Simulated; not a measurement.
# ReS: magnetic order and moments

The task, for ReS: find which magnetic order is lowest.

Program: an electronic-structure code. Level of theory: DFT PBEsol, scalar-relativistic, plane waves, PAW for the base; runs at other levels say so in their headings and inputs. These are calculated values, not measurements.

6 further runs of the same task are left out: 1 for a known fault of the program, 3 that didn't finish, 2 set aside as unsound or not needed.

## Step 1: The structure to begin with

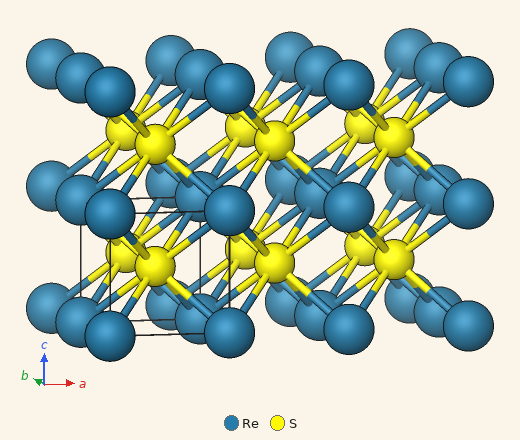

The starting structure, seen slightly off an axis (rhenium blue, sulfur yellow). 3×2×2 cells are drawn. Atoms on the faces are drawn again on the opposite ones.

Structure file:

```
CELL_PARAMETERS angstrom
2.94363 0.00000 0.00000
0.00000 2.94363 0.00000
0.00000 0.00000 2.94363
ATOMIC_POSITIONS crystal
Re 0.00000 0.00000 0.00000
S 0.50000 0.50000 0.50000
```

It is the result of an earlier relaxation at this level (volume 12.75 Å³/atom; gap on the mesh: none (metal)).

The structure is invented: a known structure type filled with these elements, not a reported compound.

## Step 2: Start: large parallel starting moments

The input, input.yaml:

```yaml
crystal:
  lattice:
    - [2.9436332069, 0.0, 0.0]
    - [0.0, 2.9436332069, 0.0]
    - [0.0, 0.0, 2.9436332069]
  atoms:
    - { symbol: Re, position: [0.0, 0.0, 0.0], spin: 3.5 }
    - { symbol: S, position: [0.5, 0.5, 0.5] }
basis:
  ecutwfc: 420
kpoints:
  mp_grid: { grid: [14, 14, 14] }
hamiltonian:
  xc: pbesol
scf:
  occupations: { method: gaussian, width: 0.1 }
  lower_state_search: "off"
output:
  forces: true
  stress: true
  eigenvalues: true
  populations: true
magnetization:
  spin_polarized: true
```

Command:

```
$ dft run input.yaml --threads 1 --pin off --max-ram 2560MiB --backend cpu --events-out ev --progress --plain --runs-dir out
```

Output, cut to the lines that bear on the results:

```text
Warning: RAYON_NUM_THREADS=1 ignored (pool sized by the plan → 1); use --threads N
[...]
Pseudopotentials: kind: paw
Pseudopotential: Re, paw, valence charge 15, recommended cutoff 420 eV (normal), Re.paw
Pseudopotential: S, paw, valence charge 6, recommended cutoff 420 eV (normal), S.paw
Functional definition: PBEsol
[...]
Crystal: 2 atoms, lattice volume = 25.507 Å³
Basis set: ecut = 420 eV, 485 PW (Γ), exchange–correlation on 40×40×40 points (8 copies of the dense FFT grid, shifted against one another)
Bands: 17, of which v1, the nominal top of the filled ones, is band 11 counted from 1 (10 counted from 0)
Symmetry: 48 space group operations
Space group: Pm-3m (ITA 221), of the structure as read, at distance tolerance 2.9e-5 Å
Magnetic group: BNS 221.92 (UNI 1594), of the structure as read, at distance tolerance 2.9e-5 Å
k-points: 120 of 2744
[...]
Starting moments: Σ|m| = 3.5 μB on 1 of 2 sites
[...]
SCF iter   1: F=—  HF=-11620.545536 eV  |F-HF|=—  |Δ(HF+E_count)|=         —  Δρ=8.26e-2 (↑8.26e-2 ↓7.33e-2)  dr2=1.68e-1  dr2_m=1.36e0  M=0.917 μB ∫|m|=1.030 μB  β_m=0.30  ethr=7.85e-4  ⟨swp⟩=1.0  Hψ=27929  notcnv=0
[...]
spin-set hold released at iteration 1 (the charge has settled, or the pull on large starting moments outlasts its swing): the magnetisation degrees of freedom join the quasi-Newton model from the next iteration; the mixer history was flushed
[...]
SCF iter  10: F=-11621.624654 eV  HF=-11621.624654 eV  |F-HF|=7.28e-12  |Δ(HF+E_count)|=  1.38e-10  Δρ=1.10e-7 (↑1.10e-7 ↓9.70e-8)  dr2=1.53e-12  dr2_m=1.60e-12  M=0.000 μB ∫|m|=0.000 μB  ethr=1.00e-12  ⟨swp⟩=1.0  Hψ=10766  notcnv=0
WARN: the starting moments were not kept: the SCF closed with an absolute magnetisation of 1.1e-6 μB, where they sum to 3.5 μB in size (1 site). That is at most 0.1 of that sum. Measured as dr2_m measures the in/out step, that magnetisation stands 1.9e-13 eV from none, at or under the [...]
SCF converged after 10 iterations
Magnetization: 0.0000 μB (10.5000 up, 10.5000 down)
Absolute magnetization: 0.0000 μB (∫|ρ↑−ρ↓|, with the PAW one-centre terms)
Spin contamination: 0.0000 ħ² per cell (⟨S²⟩ above its minimum at these occupations)
Per-site moments (μB) at R_I (Å): [(3.29241206492882e-7, 1.0515702188470275), (-4.3127551510295534e-7, 1.0515702188470275)]
Free energy (F): -11621.624654 eV
[...]
E sigma→0 (E₀):  -11621.621536 eV
Entropy (-TS):   -0.006236 eV (-3.118 meV/atom)
Fermi energy:    21.568241 eV
[...]
--- Forces (eV/Å), atoms counted from 1 ---
  atom   1  Re     0.00000000     0.00000000     0.00000000
  atom   2  S      0.00000000    -0.00000000    -0.00000000
[...]
--- Stress (GPa, compression-positive) ---
       -0.034992       0.000000       0.000000
       -0.000000      -0.034992       0.000000
        0.000000      -0.000000      -0.034992
  P = ⅓ Tr σ = -0.0350 GPa (-0.350 kbar)
--- Band table (eV; the first three rows and the last of 240) ---
  k-point 0 ↑: bands = ["-58.9669", "-20.7671", "-20.7671", "-20.7671", "3.2599", "15.9670", "15.9670", "18.5635", "18.5635", "18.5635", "21.5514", "21.5514", "21.5514", "24.0332", "30.6280", "30.6280", "38.0258"]
[...]
--- Löwdin populations: 2 sites ---
  site symbol       q [e]    m [muB]
     0     Re     14.8150     0.0000
     1      S      5.8579    -0.0000
  spilling = 0.015575 (of n_electrons = 21.000000)
```

It took 17 s on 1 thread of Intel Xeon at 2.50GHz (Skylake/Cascade Lake), shared host; peak memory 0.38 GiB.

This run gives -5810.8108 eV/atom at zero smearing, pressure -0.03 GPa and no gap on the mesh. The moments have vanished. The log warns that the starting moments were lost.

## Step 3: Magnetic start: antiferromagnetic, doubled cell, propagation vector (0, 0, 1/2)

The input, input.yaml:

```yaml
crystal:
  lattice:
    - [2.9436332069, 0.0, 0.0]
    - [0.0, 2.9436332069, 0.0]
    - [0.0, 0.0, 5.8872664138]
  atoms:
    - { symbol: Re, position: [1.0, 1.0, 1.0], spin: 2.0 }
    - { symbol: S, position: [0.5, 0.5, 0.25] }
    - { symbol: Re, position: [1.0, 1.0, 0.5], spin: -2.0 }
    - { symbol: S, position: [0.5, 0.5, 0.75] }
basis:
  ecutwfc: 420
kpoints:
  mp_grid: { grid: [14, 14, 7] }
hamiltonian:
  xc: pbesol
scf:
  occupations: { method: gaussian, width: 0.1 }
  lower_state_search: "off"
output:
  forces: true
  stress: true
  eigenvalues: true
  populations: true
magnetization:
  spin_polarized: true
```

Command:

```
$ dft run input.yaml --threads 1 --pin off --max-ram 2560MiB --backend cpu --events-out ev --progress --plain --runs-dir out
```

Output, cut to the lines that bear on the results:

```text
Warning: RAYON_NUM_THREADS=1 ignored (pool sized by the plan → 1); use --threads N
[...]
[... 4 set-up lines as earlier in the session ...]
[...]
Crystal: 4 atoms, lattice volume = 51.013 Å³
Basis set: ecut = 420 eV, 967 PW (Γ), exchange–correlation on 40×40×80 points (8 copies of the dense FFT grid, shifted against one another)
Bands: 28, of which v1, the nominal top of the filled ones, is band 21 counted from 1 (20 counted from 0)
Symmetry: 16 space group operations
Space group: P4/mmm (ITA 123), of the structure as read, at distance tolerance 3.7e-5 Å
Magnetic group: BNS 123.348 (UNI 1008), of the structure as read, at distance tolerance 3.7e-5 Å
k-points: 144 of 1372
[...]
Starting moments: Σ|m| = 4 μB on 2 of 4 sites
Starting magnetic order: antiferromagnet; a translation exchanges its spin sublattices: spin-degenerate at every k-point
[...]
WARN: the starting moments were not kept: the SCF closed with an absolute magnetisation of 5.4e-6 μB, where they sum to 4 μB in size (2 sites). That is at most 0.1 of that sum. Measured as dr2_m measures the in/out step, that magnetisation stands 3.9e-12 eV from none, at or under the [...]
Per-site moments (μB) at R_I (Å): [(-1.6893770798084822e-6, 1.0515702188470275), (8.724598563913557e-17, 1.0515702188470275), (1.6893770798084822e-6, 1.0515702188470275), (-8.724600592848654e-17, 1.0515702188470275)]
Free energy (F): -23243.249308 eV
[...]
E sigma→0 (E₀):  -23243.243072 eV
Entropy (-TS):   -0.012471 eV (-3.118 meV/atom)
Fermi energy:    21.568242 eV
[...]
--- Forces (eV/Å), atoms counted from 1 ---
  atom   1  Re     0.00000000    -0.00000000     0.00000000
  atom   2  S      0.00000000     0.00000000    -0.00000000
  atom   3  Re     0.00000000     0.00000000     0.00000000
  atom   4  S      0.00000000     0.00000000     0.00000000
[...]
--- Stress (GPa, compression-positive) ---
       -0.034998       0.000000       0.000000
        0.000000      -0.034998       0.000000
        0.000000       0.000000      -0.034997
  P = ⅓ Tr σ = -0.0350 GPa (-0.350 kbar)
--- Band table (eV; the first three rows and the last of 288) ---
[...]
--- Löwdin populations: 4 sites ---
  site symbol       q [e]    m [muB]
     0     Re     14.8150    -0.0000
     1      S      5.8579     0.0000
     2     Re     14.8150     0.0000
     3      S      5.8579     0.0000
  spilling = 0.015575 (of n_electrons = 42.000000)
```

Wall time 41 s (1 thread of Intel Xeon at 2.50GHz (Skylake/Cascade Lake), shared host); peak memory 0.52 GiB.

Result: -5810.8108 eV/atom at zero smearing, pressure -0.03 GPa and no gap on the mesh. The moments have vanished. The log warns that the starting moments were lost.

## Step 4: The magnetic starts in order of energy

All runs keep the base geometry. A propagation vector, in units of the reciprocal vectors, doubles the cell. Energies are extrapolated to zero smearing. Site moments are spin moments in atom-centred spheres that scale with the neighbour distance.

| start | ends | energy above the lowest (meV/atom) | site moments (μB) | gap on the mesh (eV) | pressure (GPa) | CPU time |
| --- | --- | --- | --- | --- | --- | --- |
| no spin | non-magnetic (imposed) | 0.00 | none | metal | 0.0 | 19 s |
| large parallel starting moments | non-magnetic | 0.00 | none over 0.05 | metal | 0.0 | 17 s |
| antiferromagnetic, doubled cell, propagation vector (0, 0, 1/2) | non-magnetic | 0.00 | none over 0.05 | metal | 0.0 | 40 s |

## Step 5: Start: no spin polarisation, with U = 4 eV

The input, input.yaml:

```yaml
crystal:
  lattice:
    - [2.9436332069, 0.0, 0.0]
    - [0.0, 2.9436332069, 0.0]
    - [0.0, 0.0, 2.9436332069]
  atoms:
    - { symbol: Re, position: [0.0, 0.0, 0.0] }
    - { symbol: S, position: [0.5, 0.5, 0.5] }
basis:
  ecutwfc: 420
kpoints:
  mp_grid: { grid: [14, 14, 14] }
hamiltonian:
  xc: pbesol
  hubbard: { sites: [{ species: Re, l: d, u_eff: 4.0 }] }
scf:
  occupations: { method: gaussian, width: 0.05 }
output:
  forces: true
  stress: true
  eigenvalues: true
```

Command:

```
$ dft run input.yaml --threads 1 --pin off --max-ram 2560MiB --backend cpu --events-out ev --progress --plain --runs-dir out
```

Output, cut to the lines that bear on the results:

```text
Warning: RAYON_NUM_THREADS=1 ignored (pool sized by the plan → 1); use --threads N
Re: projections on atomic orbitals take those of the free atom [Kr 4d10 4f14] 5s2 5p6 5d5 6s2, of charge +0.00 (hamiltonian.pseudopotentials.projection_atoms); the dataset's partial waves leave at most 7.1e-5 of an orbital's norm unspanned inside its sphere
S: projections on atomic orbitals take those of the free atom [Ne] 3s2 3p4, of charge +0.00 (hamiltonian.pseudopotentials.projection_atoms); the dataset's partial waves leave at most 1.6e-7 of an orbital's norm unspanned inside its sphere
[...]
[... 4 set-up lines as earlier in the session ...]
[...]
Crystal: 2 atoms, lattice volume = 25.507 Å³
[...]
SCF iter   8: F=-11616.912838 eV  HF=-11616.912838 eV  |F-HF|=1.22e-9  |Δ(HF+E_count)|=   2.09e-7  Δρ=3.38e-6  dr2=1.48e-9  ethr=4.76e-10  ⟨swp⟩=6.6  Hψ=8025  notcnv=0
[...]
SCF converged after 8 iterations
Free energy (F): -11616.912838 eV
[...]
E sigma→0 (E₀):  -11616.911920 eV
Entropy (-TS):   -0.001836 eV (-0.918 meV/atom)
Fermi energy:    21.312351 eV
[...]
--- Forces (eV/Å), atoms counted from 1 ---
  atom   1  Re    -0.00000000     0.00000000    -0.00000000
  atom   2  S      0.00000000    -0.00000000     0.00000000
[...]
--- Stress (GPa, compression-positive) ---
       -2.308311      -0.000000       0.000000
        0.000000      -2.308311       0.000000
        0.000000      -0.000000      -2.308311
  P = ⅓ Tr σ = -2.3083 GPa (-23.083 kbar)
--- Band table (eV; the first three rows and the last of 120) ---
  k-point 0: bands = ["-58.7128", "-20.5361", "-20.5361", "-20.5361", "3.1758", "15.5060", "15.5060", "18.4624", "18.4624", "18.4624", "21.2655", "21.2655", "21.2655", "24.0227", "30.5879"]
[...]
Occupation matrices written to <dir>
```

It took 12 s on 1 thread of Intel Xeon at 2.50GHz (Skylake/Cascade Lake), shared host; peak memory 0.37 GiB.

Read-out: -5808.4560 eV/atom at zero smearing, pressure -2.31 GPa and no gap on the mesh. The log warns that the count of filled bands differs between k-points.

These runs hit the time limit and are left out: large parallel starting moments.

## Step 6: Start: no spin polarisation, with r2SCAN

The input, input.yaml:

```yaml
crystal:
  lattice:
    - [2.9436332069, 0.0, 0.0]
    - [0.0, 2.9436332069, 0.0]
    - [0.0, 0.0, 2.9436332069]
  atoms:
    - { symbol: Re, position: [0.0, 0.0, 0.0] }
    - { symbol: S, position: [0.5, 0.5, 0.5] }
basis:
  ecutwfc: 500
kpoints:
  mp_grid: { grid: [14, 14, 14] }
hamiltonian:
  xc: r2scan
scf:
  occupations: { method: gaussian, width: 0.1 }
  lower_state_search: "off"
output:
  forces: true
  stress: true
  eigenvalues: true
  write_density: true
  write_potential: true
  elf: true
  volumetric_format: npy
```

Command:

```
$ dft run input.yaml --threads 1 --pin off --max-ram 2560MiB --backend cpu --events-out ev --progress --plain --runs-dir out
```

Output, cut to the lines that bear on the results:

```text
Warning: RAYON_NUM_THREADS=1 ignored (pool sized by the plan → 1); use --threads N
[...]
[... 1 set-up line as earlier in the session ...]
Pseudopotential: Re, paw, valence charge 15, recommended cutoff 500 eV (meta_gga), Re.paw
Pseudopotential: S, paw, valence charge 6, recommended cutoff 500 eV (meta_gga), S.paw
Functional definition: r2SCAN
[...]
Crystal: 2 atoms, lattice volume = 25.507 Å³
Basis set: ecut = 500 eV, 619 PW (Γ), exchange–correlation on 96×96×96 points (64 copies of the dense FFT grid, shifted against one another)
Bands: 15, of which v1, the nominal top of the filled ones, is band 11 counted from 1 (10 counted from 0)
[... 2 set-up lines as earlier in the session ...]
k-points: 120 of 2744
[...]
SCF iter   1: F=-11785.653310 eV  HF=-11785.573992 eV  |F-HF|=7.93e-2  |Δ(HF+E_count)|=         —  Δρ=7.29e-3  dr2=5.37e-3  dr2_τ=6.67e-2  ethr=1.77e-3  ⟨swp⟩=5.3  Hψ=10855  notcnv=0
[...]
SCF iter   8: F=-11785.659437 eV  HF=-11785.659437 eV  |F-HF|=1.14e-9  |Δ(HF+E_count)|=   5.84e-8  Δρ=8.71e-6  dr2=2.09e-8  dr2_τ=1.06e-9  ethr=4.76e-10  ⟨swp⟩=8.8  Hψ=9964  notcnv=0
[...]
SCF converged after 8 iterations
Free energy (F): -11785.659437 eV
[...]
E sigma→0 (E₀):  -11785.656493 eV
Entropy (-TS):   -0.005888 eV (-2.944 meV/atom)
Fermi energy:    21.655245 eV
[...]
--- Forces (eV/Å), atoms counted from 1 ---
  atom   1  Re    -0.00000000     0.00000000    -0.00000000
  atom   2  S      0.00000000    -0.00000000     0.00000000
[...]
--- Stress (GPa, compression-positive) ---
        4.831822       0.000000       0.000000
       -0.000000       4.831822       0.000000
       -0.000000       0.000000       4.831822
  P = ⅓ Tr σ = 4.8318 GPa (48.318 kbar)
--- Band table (eV; the first three rows and the last of 120) ---
  k-point 0: bands = ["-60.8990", "-22.0914", "-22.0914", "-22.0914", "2.4315", "15.8697", "15.8697", "18.3787", "18.3787", "18.3787", "21.6024", "21.6024", "21.6024", "24.5793", "31.2720"]
[...]
```

Wall time 16 s (1 thread of Intel Xeon at 2.50GHz (Skylake/Cascade Lake), shared host); peak memory 0.43 GiB.

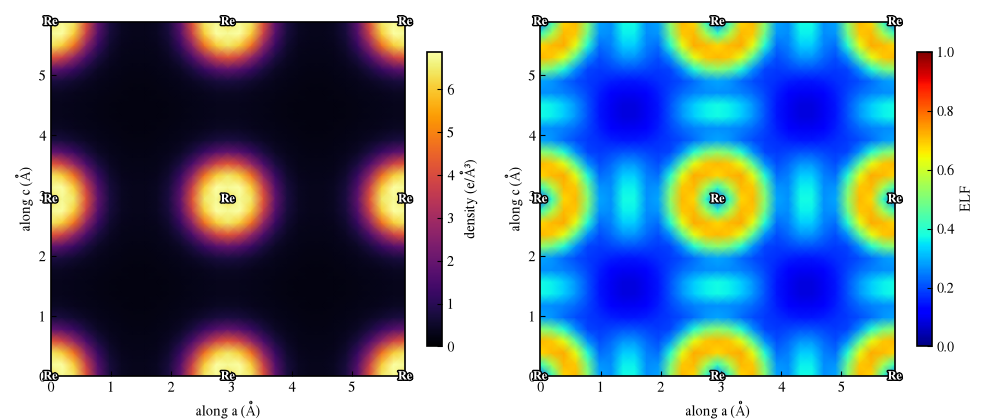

Density (left) and ELF (right) in a lattice plane of the grid's cell (edges 2.94 and 2.94 Å, at 0.000 of the third edge), which holds Re. Only atoms in the plane are labelled. Both are smooth fields of the valence electrons: close to the nuclei they are not physical.

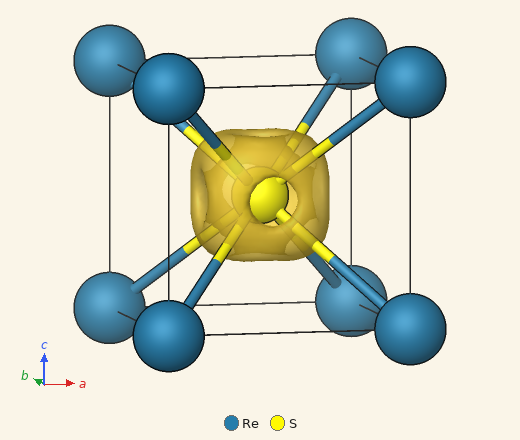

Surface of ELF = 0.77, drawn in one cell.

Outside the cores ELF peaks at 0.83 in the shell around S, 0.8 Å from S.

Result: -5892.8282 eV/atom at zero smearing, pressure 4.83 GPa and no gap on the mesh.

## Step 7: Magnetic start with r2SCAN: large parallel starting moments

input.yaml, as its differences from that of step 6:

```diff
@@ -6,3 +6,3 @@
   atoms:
-    - { symbol: Re, position: [0.0, 0.0, 0.0] }
+    - { symbol: Re, position: [0.0, 0.0, 0.0], spin: 3.5 }
     - { symbol: S, position: [0.5, 0.5, 0.5] }
@@ -21,5 +21,4 @@
   eigenvalues: true
-  write_density: true
-  write_potential: true
-  elf: true
-  volumetric_format: npy
+  populations: true
+magnetization:
+  spin_polarized: true
```

Command:

```
$ dft run input.yaml --threads 1 --pin off --max-ram 2560MiB --backend cpu --events-out ev --progress --plain --runs-dir out
```

Output, cut to the lines that bear on the results:

```text
Warning: RAYON_NUM_THREADS=1 ignored (pool sized by the plan → 1); use --threads N
[...]
[... 4 set-up lines as earlier in the session ...]
[...]
Crystal: 2 atoms, lattice volume = 25.507 Å³
Basis set: ecut = 500 eV, 619 PW (Γ), exchange–correlation on 96×96×96 points (64 copies of the dense FFT grid, shifted against one another)
Bands: 17, of which v1, the nominal top of the filled ones, is band 11 counted from 1 (10 counted from 0)
[... 2 set-up lines as earlier in the session ...]
Magnetic group: BNS 221.92 (UNI 1594), of the structure as read, at distance tolerance 2.9e-5 Å
k-points: 120 of 2744
[...]
Starting moments: Σ|m| = 3.5 μB on 1 of 2 sites
[...]
WARN: the starting moments were not kept: the SCF closed with an absolute magnetisation of 4.2e-6 μB, where they sum to 3.5 μB in size (1 site). That is at most 0.1 of that sum. Measured as dr2_m measures the in/out step, that magnetisation stands 2.8e-12 eV from none, at or under the [...]
Spin contamination: 0.0000 ħ² per cell (⟨S²⟩ above its minimum at these occupations)
Per-site moments (μB) at R_I (Å): [(-2.861011941922939e-7, 1.0515702188470275), (1.8549942217042013e-6, 1.0515702188470275)]
Free energy (F): -11785.659437 eV
[...]
E sigma→0 (E₀):  -11785.656493 eV
Entropy (-TS):   -0.005887 eV (-2.944 meV/atom)
Fermi energy:    21.655236 eV
[...]
--- Forces (eV/Å), atoms counted from 1 ---
  atom   1  Re    -0.00000000     0.00000000     0.00000000
  atom   2  S      0.00000000    -0.00000000     0.00000000
[...]
--- Stress (GPa, compression-positive) ---
        4.832423       0.000000       0.000000
       -0.000000       4.832423       0.000000
        0.000000       0.000000       4.832423
  P = ⅓ Tr σ = 4.8324 GPa (48.324 kbar)
--- Band table (eV; the first three rows and the last of 240) ---
  k-point 0 ↑: bands = ["-60.8990", "-22.0914", "-22.0914", "-22.0914", "2.4314", "15.8697", "15.8697", "18.3786", "18.3786", "18.3786", "21.6024", "21.6024", "21.6024", "24.5792", "31.2719", "31.2719", "38.7687"]
[...]
--- Löwdin populations: 2 sites ---
  site symbol       q [e]    m [muB]
     0     Re     14.7937    -0.0000
     1      S      5.8856     0.0000
  spilling = 0.015272 (of n_electrons = 21.000000)
```

Wall time 45 s (1 thread of Intel Xeon at 2.50GHz (Skylake/Cascade Lake), shared host); peak memory 0.46 GiB.

Result: -5892.8282 eV/atom at zero smearing, pressure 4.83 GPa and no gap on the mesh. The moments have vanished. The log warns that the starting moments were lost; that the state wasn't tested for a lower one.

## Step 8: The magnetic starts in order of energy with r2SCAN

All runs keep the base geometry. Energies are extrapolated to zero smearing. The moments by site are integrated in spheres around the atoms, sized by the neighbour distance.

| start | ends | energy above the lowest (meV/atom) | site moments (μB) | gap on the mesh (eV) | pressure (GPa) | CPU time |
| --- | --- | --- | --- | --- | --- | --- |
| no spin | non-magnetic (imposed) | 0.00 | none | metal | 4.8 | 16 s |
| large parallel starting moments | non-magnetic | 0.00 | none over 0.05 | metal | 4.8 | 45 s |

## Step 9: What came out

| quantity | value |
| --- | --- |
| magnetic state | non-magnetic from all starts in the table |
| no spin polarisation with U = 4 eV | pressure -2.3 GPa, no gap on the mesh |
| magnetic state with r2SCAN | non-magnetic from all starts in the table |

In words: No start in the table keeps a moment. No start in the table with r2SCAN keeps a moment. The runs treat Re without spin-orbit coupling. A spin-polarised run here lost its starting moments, which speaks against magnetism, though one start doesn't rule it out.
